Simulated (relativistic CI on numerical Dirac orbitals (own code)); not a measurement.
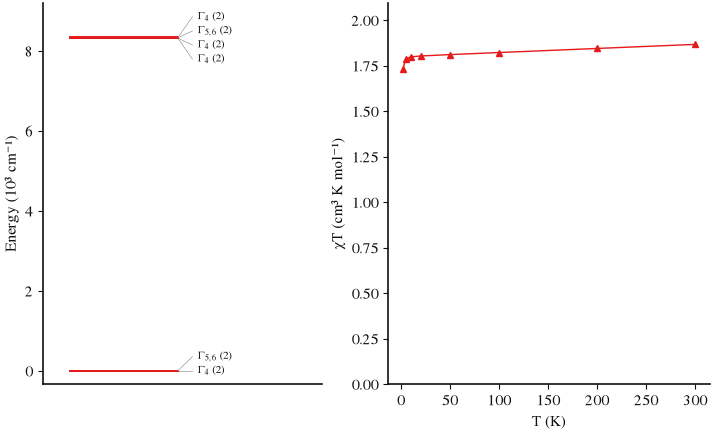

V²⁺ (3d³) in a field of D3d symmetry with 10Dq = 10,600, Dσ = −1,200, Dτ = −230 cm⁻¹. Labels give the double-group representation and, in brackets, the degeneracy; the lowest 6 of 60 levels are drawn. Method of calculation: relativistic CI on Dirac orbitals, KLI exchange-only orbitals, Breit term, model QED, valence Slater integrals scaled by 0.8 (in-house radial CI code). One open-shell configuration in a parametric field without covalency; powder susceptibility by Van Vleck's formula.

What does the figure show?

Answer. The free ion's lowest level is ⁴F₃/₂. The ground level is Γ₄, a Kramers doublet, with total spin S = 1.50 (from expectation values); its principal g values, for an effective spin of 1/2, are 1.97, 3.90 and 3.90. The next level lies at 1.5 cm⁻¹ (Γ₅,₆). The field lowers the ground state by 11,500 cm⁻¹ against the free ion. χT is 1.73 cm³ K mol⁻¹ at 2 K, 1.81 at 50 K and 1.87 at 300 K, an effective moment of 3.86 μB at room temperature.

Note: the configuration is the one typed, which at low charge need not be the free ion's ground configuration.
